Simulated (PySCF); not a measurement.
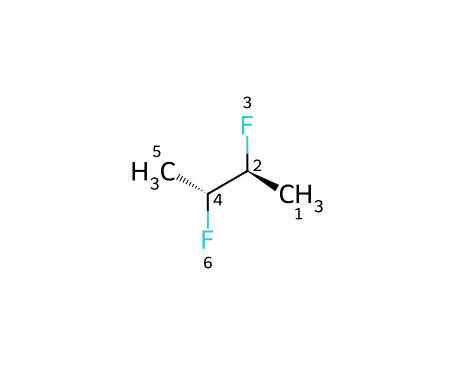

Skeletal drawing with numbered atoms; wedges and dashes mark any stereocentres. The configuration is that of a computed structure (PBE0-D3(BJ)/def2-SVP).

Question: Give the R/S and E/Z labels.

Answer: C2: S; C4: R.

Question: Write the isomeric SMILES.

Answer: C[C@H](F)[C@@H](C)F

The PBE0-D3(BJ)/def2-SVP geometry optimisation behind this (14 atoms in its input) took 27 s (wall time) on one thread (processor not recorded).
